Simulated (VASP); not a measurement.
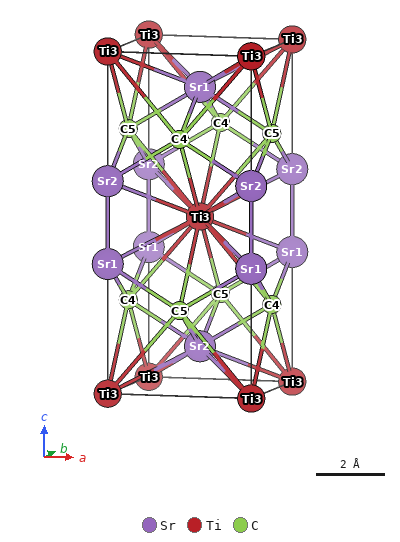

*The structure as given in the input (ball-and-stick view of the cell 2 times as large as that of the calculation, set on its symmetry axes, seen slightly off an axis; atoms are numbered from 1 in the order of the input).*

## Run report: Sr$_{2}$TiC$_{2}$, geometry relaxation (part 1 of 4)

- system: Sr$_{2}$TiC$_{2}$ (5 atoms in the cell)
- method: Kohn-Sham DFT of a periodic cell, RPBE, VASP PAW PBE potentials, recommended (VASP 6.6.1)

The structure was made by swapping elements on the sites of another compound; it need not be a known phase. The run did not end well.

INCAR
```
SYSTEM = Sr2TiC2
PREC = Accurate ; ENCUT = 600
EDIFF = 1E-7 ; ISMEAR = 0
SIGMA = 0.05 ; LREAL = .False.
LASPH = .True. ; NELM = 80
ALGO = Normal ; ISIF = 3
LWAVE = .False. ; LCHARG = .False.
GGA = RP ; IBRION = 2
NSW = 60 ; EDIFFG = -0.005
```

KPOINTS
```
regular mesh
0
Gamma
  9 9 9
  0 0 0
```

POSCAR
```
Sr2TiC2
1.0
   -2.1984371600      2.1984371600      5.0767521400
    2.1984371600     -2.1984371600      5.0767521400
    2.1984371600      2.1984371600     -5.0767521400
Sr Ti C
2 1 2
Direct
    0.3790000100      0.3790000100      0.0000000000
    0.6209999900      0.6209999900      0.0000000000
    0.0000000000      0.0000000000      0.0000000000
    0.7500000000      0.2500000000      0.5000000000
    0.2500000000      0.7500000000      0.5000000000
```

Command:
```bash
cat potpaw_PBE.64/Sr_sv/POTCAR potpaw_PBE.64/Ti_sv/POTCAR potpaw_PBE.64/C/POTCAR > POTCAR
mpirun -np 1 vasp_std > vasp.out
```

OSZICAR
```
N       E                     dE             d eps       ncg     rms          rms(c)
DAV:   1     0.395537690478E+03    0.39554E+03   -0.21310E+04  3600   0.182E+03
DAV:   2     0.181798703540E+02   -0.37736E+03   -0.37379E+03  4080   0.461E+02
DAV:   3    -0.276288338678E+02   -0.45809E+02   -0.45088E+02  6272   0.124E+02
DAV:   4    -0.297807790133E+02   -0.21519E+01   -0.21236E+01  5128   0.263E+01
DAV:   5    -0.298432874610E+02   -0.62508E-01   -0.62495E-01  5848   0.440E+00    0.418E+01
DAV:   6    -0.520575140958E+02   -0.22214E+02   -0.60024E+02  5856   0.467E+01    0.514E+01
DAV:   7    -0.212668509518E+02    0.30791E+02   -0.40754E+02  5904   0.760E+01    0.346E+01
DAV:   8    -0.206957780950E+02    0.57107E+00   -0.23243E+01  4640   0.187E+01    0.269E+01
DAV:   9    -0.194477248320E+02    0.12481E+01   -0.52197E+01  5808   0.200E+01    0.154E+01
DAV:  10    -0.174539421727E+02    0.19938E+01   -0.16935E+01  5344   0.106E+01    0.260E+00
DAV:  11    -0.176344098436E+02   -0.18047E+00   -0.14106E+00  4848   0.404E+00    0.448E+00
DAV:  12    -0.176007455861E+02    0.33664E-01   -0.17887E-01  5832   0.149E+00    0.355E+00
DAV:  13    -0.175193075030E+02    0.81438E-01   -0.94969E-01  6040   0.220E+00    0.106E+00
DAV:  14    -0.175066644833E+02    0.12643E-01   -0.72951E-02  5088   0.113E+00    0.217E-01
DAV:  15    -0.175068094959E+02   -0.14501E-03   -0.53448E-03  5832   0.311E-01    0.225E-01
DAV:  16    -0.175065194389E+02    0.29006E-03   -0.19245E-03  6024   0.143E-01    0.710E-02
DAV:  17    -0.175065682987E+02   -0.48860E-04   -0.18478E-04  5768   0.518E-02    0.716E-02
DAV:  18    -0.175065310902E+02    0.37208E-04   -0.19091E-04  5584   0.310E-02    0.301E-02
DAV:  19    -0.175065241692E+02    0.69210E-05   -0.50171E-05  5464   0.248E-02    0.784E-03
DAV:  20    -0.175065243186E+02   -0.14940E-06   -0.19244E-06  5448   0.620E-03    0.522E-03
DAV:  21    -0.175065244910E+02   -0.17244E-06   -0.15325E-06  4728   0.560E-03    0.126E-03
DAV:  22    -0.175065244320E+02    0.59014E-07   -0.16328E-07  3128   0.147E-03
   1 F= -.17506524E+02 E0= -.17502010E+02  d E =-.175065E+02
       N       E                     dE             d eps       ncg     rms          rms(c)
DAV:   1    -0.229928066719E+02   -0.54863E+01   -0.52340E+02  3688   0.151E+02    0.278E+01
DAV:   2    -0.491681086740E+02   -0.26175E+02   -0.58512E+02  5336   0.111E+02    0.288E+01
DAV:   3    -0.266529387576E+02    0.22515E+02   -0.34889E+01  5864   0.287E+01    0.171E+01
DAV:   4    -0.210138246065E+02    0.56391E+01   -0.79790E+01  5800   0.218E+01    0.216E+01
DAV:   5    -0.200495996348E+02    0.96422E+00   -0.75438E+01  5608   0.249E+01    0.878E+00
DAV:   6    -0.204457207883E+02   -0.39612E+00   -0.51041E+00  5712   0.773E+00    0.109E+01
DAV:   7    -0.189153835214E+02    0.15303E+01   -0.18685E+01  5920   0.958E+00    0.614E+00
DAV:   8    -0.187450683190E+02    0.17032E+00   -0.11420E+00  5584   0.301E+00    0.248E+00
DAV:   9    -0.190070813311E+02   -0.26201E+00   -0.11399E+00  5704   0.278E+00    0.638E+00
DAV:  10    -0.187537193850E+02    0.25336E+00   -0.40831E+00  5744   0.497E+00    0.176E+00
DAV:  11    -0.187430997465E+02    0.10620E-01   -0.68841E-02  4568   0.895E-01    0.123E+00
DAV:  12    -0.187357151323E+02    0.73846E-02   -0.16885E-02  5752   0.380E-01    0.699E-01
DAV:  13    -0.187325783057E+02    0.31368E-02   -0.19281E-02  5728   0.387E-01    0.151E-01
DAV:  14    -0.187325090039E+02    0.69302E-04   -0.87728E-04  5632   0.134E-01    0.426E-02
DAV:  15    -0.187324959280E+02    0.13076E-04   -0.22318E-04  5232   0.556E-02    0.402E-02
DAV:  16    -0.187324899104E+02    0.60176E-05   -0.22651E-04  5832   0.408E-02    0.295E-02
DAV:  17    -0.187324882110E+02    0.16993E-05   -0.71214E-06  4696   0.109E-02    0.212E-02
DAV:  18    -0.187324857871E+02    0.24240E-05   -0.13624E-05  5576   0.116E-02    0.669E-03
DAV:  19    -0.187324858884E+02   -0.10127E-06   -0.33446E-06  5088   0.485E-03    0.300E-03
DAV:  20    -0.187324859417E+02   -0.53396E-07   -0.14852E-06  4264   0.348E-03    0.341E-03
DAV:  21    -0.187324859339E+02    0.78439E-08   -0.83271E-08  2576   0.184E-03
   2 F= -.18732486E+02 E0= -.18727057E+02  d E =-.122596E+01
       N       E                     dE             d eps       ncg     rms          rms(c)
DAV:   1    -0.187385092955E+02   -0.60234E-02   -0.75653E-01  3928   0.571E+00    0.749E-01
DAV:   2    -0.187549137593E+02   -0.16404E-01   -0.26477E-01  5456   0.209E+00    0.166E+00
DAV:   3    -0.187335760360E+02    0.21338E-01   -0.21194E-01  5848   0.114E+00    0.322E-01
DAV:   4    -0.187322914928E+02    0.12845E-02   -0.64044E-03  5264   0.421E-01    0.107E-01
DAV:   5    -0.187323278062E+02   -0.36313E-04   -0.12503E-03  6536   0.136E-01    0.980E-02
DAV:   6    -0.187323649781E+02   -0.37172E-04   -0.13140E-04  5416   0.499E-02    0.616E-02
DAV:   7    -0.187324216520E+02   -0.56674E-04   -0.83143E-05  6528   0.447E-02    0.194E-02
DAV:   8    -0.187324331847E+02   -0.11533E-04   -0.27158E-05  5712   0.263E-02    0.147E-02
DAV:   9    -0.187324357546E+02   -0.25699E-05   -0.10792E-05  6608   0.139E-02    0.470E-03
DAV:  10    -0.187324362568E+02   -0.50223E-06   -0.10424E-06  4240   0.506E-03    0.222E-03
DAV:  11    -0.187324364200E+02   -0.16319E-06   -0.14058E-07  3232   0.241E-03    0.770E-04
DAV:  12    -0.187324365093E+02   -0.89321E-07   -0.31385E-08  2384   0.144E-03
   3 F= -.18732437E+02 E0= -.18727087E+02  d E =-.122591E+01
       N       E                     dE             d eps       ncg     rms          rms(c)
DAV:   1    -0.218389823977E+02   -0.31065E+01   -0.56839E+01  4912   0.583E+01    0.247E+01
DAV:   2    -0.514288196840E+02   -0.29590E+02   -0.64481E+02  5728   0.964E+01    0.252E+01
DAV:   3    -0.280528604049E+02    0.23376E+02   -0.33460E+01  4856   0.290E+01    0.163E+01
DAV:   4    -0.192838498643E+02    0.87690E+01   -0.21449E+01  5544   0.161E+01    0.579E+00
DAV:   5    -0.211049437932E+02   -0.18211E+01   -0.12513E+01  5320   0.909E+00    0.119E+01
DAV:   6    -0.189036741791E+02    0.22013E+01   -0.98199E+00  5888   0.774E+00    0.322E+00
DAV:   7    -0.189118694520E+02   -0.81953E-02   -0.14253E+00  5976   0.281E+00    0.385E+00
DAV:   8    -0.197911206275E+02   -0.87925E+00   -0.12779E+01  5824   0.903E+00    0.843E+00
DAV:   9    -0.198714769637E+02   -0.80356E-01   -0.22654E-01  5616   0.150E+00    0.888E+00
DAV:  10    -0.189560080568E+02    0.91547E+00   -0.26444E+00  5808   0.395E+00    0.355E+00
DAV:  11    -0.188558495010E+02    0.10016E+00   -0.65253E-01  6504   0.204E+00    0.462E-01
DAV:  12    -0.188586358562E+02   -0.27864E-02   -0.77493E-02  5544   0.835E-01    0.754E-01
DAV:  13    -0.188552170500E+02    0.34188E-02   -0.13948E-02  5280   0.371E-01    0.308E-01
DAV:  14    -0.188548664778E+02    0.35057E-03   -0.12614E-02  5864   0.268E-01    0.223E-01
DAV:  15    -0.188545753008E+02    0.29118E-03   -0.89620E-04  4920   0.121E-01    0.101E-01
DAV:  16    -0.188545809546E+02   -0.56538E-05   -0.30840E-04  5696   0.503E-02    0.131E-01
DAV:  17    -0.188545268492E+02    0.54105E-04   -0.67340E-05  5368   0.360E-02    0.980E-02
DAV:  18    -0.188544650491E+02    0.61800E-04   -0.65547E-04  6360   0.732E-02    0.216E-02
DAV:  19    -0.188544681265E+02   -0.30774E-05   -0.12370E-04  5208   0.340E-02    0.283E-02
DAV:  20    -0.188544626958E+02    0.54307E-05   -0.30709E-05  5224   0.166E-02    0.553E-03
DAV:  21    -0.188544625143E+02    0.18149E-06   -0.16557E-06  4680   0.474E-03    0.309E-03
DAV:  22    -0.188544626737E+02   -0.15940E-06   -0.70005E-07  3440   0.337E-03    0.530E-03
DAV:  23    -0.188544625309E+02    0.14279E-06   -0.73170E-07  3576   0.305E-03    0.150E-03
DAV:  24    -0.188544625045E+02    0.26381E-07   -0.78517E-08  2480   0.128E-03
   4 F= -.18854463E+02 E0= -.18848739E+02  d E =-.122026E+00
       N       E                     dE             d eps       ncg     rms          rms(c)
DAV:   1    -0.189715485228E+02   -0.11709E+00   -0.23224E+00  5216   0.122E+01    0.392E+00
DAV:   2    -0.208227141402E+02   -0.18512E+01   -0.24556E+01  5848   0.132E+01    0.114E+01
DAV:   3    -0.188718735063E+02    0.19508E+01   -0.91917E+00  5736   0.670E+00    0.178E+00
DAV:   4    -0.188620510105E+02    0.98225E-02   -0.53720E-01  6216   0.251E+00    0.930E-01
DAV:   5    -0.188568966990E+02    0.51543E-02   -0.47584E-02  5880   0.109E+00    0.378E-01
DAV:   6    -0.188572810674E+02   -0.38437E-03   -0.50673E-03  6136   0.265E-01    0.264E-01
DAV:   7    -0.188577485837E+02   -0.46752E-03   -0.82526E-04  6112   0.131E-01    0.127E-01
DAV:   8    -0.188578484727E+02   -0.99889E-04   -0.15302E-03  6424   0.129E-01    0.854E-02
DAV:   9    -0.188578125586E+02    0.35914E-04   -0.45499E-04  5400   0.660E-02    0.204E-02
DAV:  10    -0.188578117545E+02    0.80404E-06   -0.33635E-05  5704   0.268E-02    0.113E-02
DAV:  11    -0.188578097032E+02    0.20513E-05   -0.53249E-06  5928   0.107E-02    0.266E-03
DAV:  12    -0.188578096212E+02    0.82043E-07   -0.97413E-07  4872   0.375E-03
   5 F= -.18857810E+02 E0= -.18852031E+02  d E =-.125373E+00
       N       E                     dE             d eps       ncg     rms          rms(c)
DAV:   1    -0.189916662014E+02   -0.13386E+00   -0.87155E+00  3624   0.230E+01    0.294E+00
DAV:   2    -0.192380297502E+02   -0.24636E+00   -0.40722E+00  5592   0.696E+00    0.708E+00
DAV:   3    -0.189393612032E+02    0.29867E+00   -0.45278E+00  5800   0.472E+00    0.191E+00
DAV:   4    -0.189103460107E+02    0.29015E-01   -0.13491E-01  4632   0.151E+00    0.654E-01
DAV:   5    -0.189070101279E+02    0.33359E-02   -0.36315E-02  5704   0.715E-01    0.221E-01
DAV:   6    -0.189066927661E+02    0.31736E-03   -0.26570E-03  4928   0.255E-01    0.105E-01
DAV:   7    -0.189067245122E+02   -0.31746E-04   -0.22371E-04  5832   0.813E-02    0.562E-02
DAV:   8    -0.189067432982E+02   -0.18786E-04   -0.12253E-04  5744   0.430E-02    0.113E-02
DAV:   9    -0.189067452268E+02   -0.19286E-05   -0.66010E-06  5016   0.142E-02    0.776E-03
DAV:  10    -0.189067451494E+02    0.77400E-07   -0.10693E-06  4536   0.473E-03    0.415E-03
DAV:  11    -0.189067451788E+02   -0.29437E-07   -0.85920E-07  4840   0.477E-03
   6 F= -.18906745E+02 E0= -.18900839E+02  d E =-.489356E-01
       N       E                     dE             d eps       ncg     rms          rms(c)
DAV:   1    -0.196656836073E+02   -0.75894E+00   -0.80388E+01  3616   0.688E+01    0.720E+00
DAV:   2    -0.191451830290E+02    0.52050E+00   -0.39977E+00  3824   0.119E+01    0.290E+00
DAV:   3    -0.198485336451E+02   -0.70335E+00   -0.88239E+00  6288   0.744E+00    0.942E+00
DAV:   4    -0.190169099079E+02    0.83162E+00   -0.51929E+00  5776   0.478E+00    0.139E+00
DAV:   5    -0.190203214255E+02   -0.34115E-02   -0.25173E-01  5192   0.212E+00    0.160E+00
DAV:   6    -0.190030523030E+02    0.17269E-01   -0.11568E-01  4944   0.125E+00    0.478E-01
DAV:   7    -0.190024195253E+02    0.63278E-03   -0.71791E-03  5424   0.367E-01    0.193E-01
DAV:   8    -0.190025588843E+02   -0.13936E-03   -0.15150E-03  5296   0.154E-01    0.114E-01
DAV:   9    -0.190025373463E+02    0.21538E-04   -0.48349E-04  5032   0.805E-02    0.301E-02
DAV:  10    -0.190025342568E+02    0.30896E-05   -0.84328E-05  5464   0.368E-02    0.271E-02
DAV:  11    -0.190025338913E+02    0.36544E-06   -0.27675E-05  5072   0.211E-02    0.113E-02
DAV:  12    -0.190025340280E+02   -0.13668E-06   -0.39392E-06  4880   0.100E-02    0.785E-03
DAV:  13    -0.190025338658E+02    0.16224E-06   -0.74506E-07  3728   0.373E-03    0.344E-03
DAV:  14    -0.190025338918E+02   -0.26020E-07   -0.43136E-07  3704   0.310E-03
   7 F= -.19002534E+02 E0= -.18992305E+02  d E =-.144724E+00
       N       E                     dE             d eps       ncg     rms          rms(c)
DAV:   1    -0.219718508813E+02   -0.29693E+01   -0.36833E+02  3640   0.144E+02    0.162E+01
DAV:   2    -0.274625118020E+02   -0.54907E+01   -0.13095E+02  5568   0.470E+01    0.181E+01
DAV:   3    -0.196141991948E+02    0.78483E+01   -0.22473E+01  5320   0.179E+01    0.704E+00
DAV:   4    -0.210745446126E+02   -0.14603E+01   -0.30002E+01  6480   0.167E+01    0.247E+01
DAV:   5    -0.193905864508E+02    0.16840E+01   -0.55799E+01  5672   0.177E+01    0.713E+00
DAV:   6    -0.189161410414E+02    0.47445E+00   -0.18987E+00  4888   0.470E+00    0.328E+00
DAV:   7    -0.189104956546E+02    0.56454E-02   -0.13329E+00  6392   0.341E+00    0.260E+00
DAV:   8    -0.188811488877E+02    0.29347E-01   -0.24513E-01  5376   0.167E+00    0.712E-01
DAV:   9    -0.189324029461E+02   -0.51254E-01   -0.38575E-01  5768   0.229E+00    0.257E+00
DAV:  10    -0.188890080567E+02    0.43395E-01   -0.59672E-01  5656   0.235E+00    0.100E+00
DAV:  11    -0.188846656076E+02    0.43424E-02   -0.71956E-02  5352   0.109E+00    0.394E-01
DAV:  12    -0.188847377832E+02   -0.72176E-04   -0.13952E-03  4736   0.204E-01    0.356E-01
DAV:  13    -0.188843198579E+02    0.41793E-03   -0.78405E-03  5720   0.329E-01    0.941E-02
DAV:  14    -0.188843984369E+02   -0.78579E-04   -0.33421E-04  5152   0.826E-02    0.889E-02
DAV:  15    -0.188844190705E+02   -0.20634E-04   -0.66198E-05  4816   0.342E-02    0.758E-02
DAV:  16    -0.188843933934E+02    0.25677E-04   -0.22315E-04  6376   0.672E-02    0.263E-02
DAV:  17    -0.188843926807E+02    0.71270E-06   -0.12187E-05  5920   0.163E-02    0.242E-02
DAV:  18    -0.188843901577E+02    0.25230E-05   -0.16628E-05  5136   0.162E-02    0.609E-03
DAV:  19    -0.188843903026E+02   -0.14486E-06   -0.32637E-06  5872   0.638E-03    0.235E-03
DAV:  20    -0.188843902822E+02    0.20366E-07   -0.15227E-07  3016   0.215E-03
   8 F= -.18884390E+02 E0= -.18876172E+02  d E =-.265807E-01
       N       E                     dE             d eps       ncg     rms          rms(c)
DAV:   1    -0.222750044645E+02   -0.33906E+01   -0.22197E+02  3600   0.116E+02    0.143E+01
DAV:   2    -0.232135478091E+02   -0.93854E+00   -0.55736E+01  5424   0.332E+01    0.135E+01
DAV:   3    -0.195957631088E+02    0.36178E+01   -0.25189E+01  6408   0.127E+01    0.805E+00
DAV:   4    -0.191883327926E+02    0.40743E+00   -0.57475E+00  5704   0.853E+00    0.396E+00
DAV:   5    -0.190596706364E+02    0.12866E+00   -0.78146E-01  5112   0.344E+00    0.173E+00
DAV:   6    -0.191121705863E+02   -0.52500E-01   -0.12321E+00  5624   0.440E+00    0.435E+00
DAV:   7    -0.190243876690E+02    0.87783E-01   -0.88321E-01  5560   0.268E+00    0.882E-01
DAV:   8    -0.190256438591E+02   -0.12562E-02   -0.22185E-02  5872   0.704E-01    0.564E-01
DAV:   9    -0.190249399442E+02    0.70391E-03   -0.34826E-03  5208   0.379E-01    0.518E-01
DAV:  10    -0.190238995836E+02    0.10404E-02   -0.25271E-02  5832   0.518E-01    0.265E-01
DAV:  11    -0.190235404371E+02    0.35915E-03   -0.11247E-03  4984   0.130E-01    0.131E-01
DAV:  12    -0.190234520562E+02    0.88381E-04   -0.40931E-04  6032   0.607E-02    0.397E-02
DAV:  13    -0.190234452936E+02    0.67626E-05   -0.35290E-05  6248   0.253E-02    0.194E-02
DAV:  14    -0.190234439865E+02    0.13071E-05   -0.30315E-05  5904   0.154E-02    0.772E-03
DAV:  15    -0.190234437078E+02    0.27871E-06   -0.26869E-06  5000   0.621E-03    0.165E-03
DAV:  16    -0.190234436714E+02    0.36448E-07   -0.10623E-07  2976   0.184E-03
   9 F= -.19023444E+02 E0= -.19012413E+02  d E =-.165634E+00
```

Time and hardware: the RPBE cell relaxation behind this (5 atoms in its input) was stopped at its time limit after 55 min of wall time on one MPI rank of Intel Xeon Platinum 8488C (Sapphire Rapids). The host was shared with other jobs, which can slow a run.
